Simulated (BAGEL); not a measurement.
# SOF2 (thionyl fluoride) at HF/6-31G(d) (density fitting with qzvpp-jkfit, spherical functions)

What is the vertical ionisation energy of SOF2 (thionyl fluoride) at HF/6-31G* (density fitting with qzvpp-jkfit, spherical functions)? 

Program for the calculation: BAGEL 1.2.2.

16 further runs of the same task are left out: 1 that didn't finish, 15 set aside as unsound or not needed.

## 1. The molecule

The species is SOF2 (4 atoms), meant as a singlet with charge 0. SMILES: `O=S(F)F`. Geometry: relaxed at PBE0-D4/def2-TZVP.

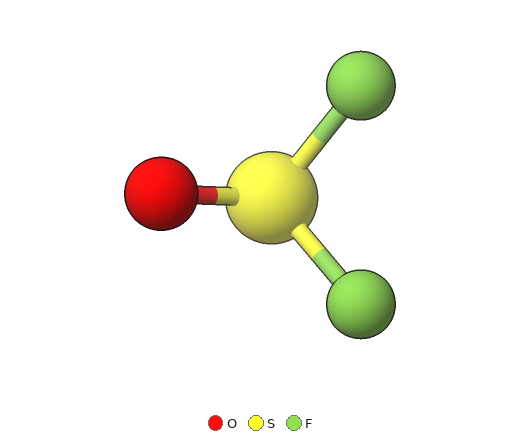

The structure, seen from a chosen angle (oxygen red, sulfur yellow, fluorine green).

## 2. The energy at HF/6-31G(d) (density fitting with qzvpp-jkfit, spherical functions)

Contents of hf.json:

```json
{ "bagel": [

{
  "title": "molecule",
  "basis": "6-31gs.json",
  "df_basis": "qzvpp-jkfit",
  "angstrom": true,
  "geometry": [
    { "atom": "O", "xyz": [    0.932400,    0.066600,   -1.017800 ] },
    { "atom": "S", "xyz": [   -0.151300,   -0.426200,   -0.245700 ] },
    { "atom": "F", "xyz": [   -1.124400,    0.804200,    0.000400 ] },
    { "atom": "F", "xyz": [    0.343300,   -0.444600,    1.263100 ] }
  ]
},
{
  "title": "hf"
},
{
  "title": "print",
  "file": "orbitals.molden",
  "orbitals": true
}

]}
```

The basis set 6-31G* is read from a file made from the Basis Set Exchange's data (not shown).

Run with:

```sh
$ BAGEL_NUM_THREADS=1 BAGEL hf.json > hf.out
```

What it wrote:

```text
* using 1 threads per process

  ===============================================================
  ===============================================================

  *** Geometry ***

  { "atom" : "O", "xyz" : [      1.761981,      0.125856,     -1.923363 ] },
  { "atom" : "S", "xyz" : [     -0.285916,     -0.805401,     -0.464306 ] },
  { "atom" : "F", "xyz" : [     -2.124808,      1.519718,      0.000756 ] },
  { "atom" : "F", "xyz" : [      0.648743,     -0.840172,      2.386913 ] },

  Number of auxiliary basis functions:      359

  Since a DF basis is specified, we compute 2- and 3-index integrals:
    o Being stored without compression. Storage requirement is 0.010 GB

  Number of basis functions:       60
  Number of electrons      :       42

    * METHOD: MOLECULE                             0.08

  *** RHF ***

  === Nuclear Repulsion ===
   193.9295171332

      * DIIS with orbital gradients will be used.

  === RHF iteration (6-31gs.json) ===
      0       -670.86164276          0.03381599           0.02
      1       -671.01295131          0.02542538           0.02
      2       -671.17613211          0.00193238           0.02
      3       -671.17756025          0.00104787           0.02
      4       -671.17805718          0.00020518           0.02
      5       -671.17809943          0.00006360           0.02
      6       -671.17810398          0.00001531           0.02
      7       -671.17810422          0.00000389           0.02
      8       -671.17810423          0.00000172           0.02
      9       -671.17810423          0.00000073           0.02
     10       -671.17810423          0.00000029           0.02
     11       -671.17810423          0.00000013           0.02
     12       -671.17810423          0.00000004           0.02
     13       -671.17810423          0.00000002           0.02
     14       -671.17810423          0.00000000           0.02
    * SCF iteration converged.

    * Permanent dipole moment:
           (    0.594770,     0.672784,    -0.025718) a.u.

    * METHOD: HF                                   0.31

    * METHOD: PRINT                                0.00

  ===============================================================
```

Wall time 0.68 s (1 thread of Intel Xeon 6975P-C (Granite Rapids), shared host).

## 3. The doublet cation, same level

Contents of input.json:

```json
{ "bagel": [

{
  "title": "molecule",
  "basis": "6-31gs.json",
  "df_basis": "qzvpp-jkfit",
  "angstrom": true,
  "geometry": [
    { "atom": "O", "xyz": [       0.932400,       0.066600,      -1.017800 ] },
    { "atom": "S", "xyz": [      -0.151300,      -0.426200,      -0.245700 ] },
    { "atom": "F", "xyz": [      -1.124400,       0.804200,       0.000400 ] },
    { "atom": "F", "xyz": [       0.343300,      -0.444600,       1.263100 ] }
  ]
},

{ "title": "uhf", "charge": 1, "nopen": 1 },

{ "title": "print", "file": "orbitals.molden", "orbitals": true }

]}
```

The basis set 6-31G* is read from a file made from the Basis Set Exchange's data (not shown).

Run with:

```sh
$ BAGEL_NUM_THREADS=1 BAGEL input.json > input.out
```

What it wrote:

```text
* using 1 threads per process

  ===============================================================
  ===============================================================

  *** Geometry ***

  { "atom" : "O", "xyz" : [      1.761981,      0.125856,     -1.923363 ] },
  { "atom" : "S", "xyz" : [     -0.285916,     -0.805401,     -0.464306 ] },
  { "atom" : "F", "xyz" : [     -2.124808,      1.519718,      0.000756 ] },
  { "atom" : "F", "xyz" : [      0.648743,     -0.840172,      2.386913 ] },

  Number of auxiliary basis functions:      359

  Since a DF basis is specified, we compute 2- and 3-index integrals:
    o Being stored without compression. Storage requirement is 0.010 GB

  Number of basis functions:       60
  Number of electrons      :       42

    * METHOD: MOLECULE                             0.08

  *** Open-shell HF ***

  === Nuclear Repulsion ===
   193.9295171332

      * DIIS with orbital gradients will be used.

  === UHF iteration (6-31gs.json) ===
      0       -670.32265278          0.07423064           0.04
      1       -670.47276198          0.06267819           0.03
      2       -670.57295834          0.04858294           0.03
      3       -670.73400308          0.00411181           0.03
      4       -670.73979919          0.00263708           0.03
      5       -670.74569663          0.00246900           0.03
      6       -670.75039122          0.00212178           0.03
      7       -670.75816317          0.00105130           0.03
      8       -670.75914707          0.00094688           0.03
      9       -670.76019553          0.00044067           0.03
     10       -670.76044145          0.00028902           0.03
     11       -670.76058444          0.00017080           0.03
     12       -670.76062356          0.00007967           0.03
     13       -670.76062831          0.00002643           0.03
     14       -670.76062923          0.00001015           0.03
     15       -670.76062971          0.00000629           0.03
     16       -670.76062996          0.00000459           0.03
     17       -670.76063009          0.00000347           0.03
     18       -670.76063015          0.00000205           0.03
     19       -670.76063017          0.00000122           0.03
     20       -670.76063017          0.00000061           0.03
     21       -670.76063017          0.00000023           0.03
     22       -670.76063017          0.00000012           0.03
     23       -670.76063017          0.00000006           0.03
     24       -670.76063017          0.00000004           0.03
     25       -670.76063017          0.00000003           0.03
     26       -670.76063017          0.00000002           0.03
     27       -670.76063017          0.00000002           0.03
     28       -670.76063017          0.00000001           0.03
     29       -670.76063017          0.00000001           0.03
     30       -670.76063017          0.00000001           0.03
     31       -670.76063017          0.00000001           0.03
    * SCF iteration converged.

    * S^2 (UHF) is 0.7865

    * Permanent dipole moment:
           (    0.027236,     0.684119,     0.645057) a.u.

    * METHOD: UHF                                  1.12

    * METHOD: PRINT                                0.00

  ===============================================================
```

It took 1.5 s on 1 thread of Intel Xeon 6975P-C (Granite Rapids), shared host.

## 4. Results

Level: HF/6-31G* (density fitting with qzvpp-jkfit, spherical functions).

| quantity | value |
| --- | --- |
| singlet SOF2: total energy | -671.17810 Eh |
| singlet SOF2: dipole moment | 2.28 D |
| singlet SOF2: HOMO energy | -13.35 eV |
| singlet SOF2: LUMO energy | 3.30 eV |
| singlet SOF2: HOMO–LUMO gap | 16.65 eV |
| doublet cation: total energy | -670.76063 Eh |
| doublet cation: ⟨S²⟩ | 0.786 |
| vertical ionisation energy (to the doublet cation) | 11.360 eV |

In words: The vertical ionisation energy comes to 11.36 eV (262 kcal/mol). The negative HOMO energy of the first species, 13.35 eV, lies 1.99 eV above that difference.
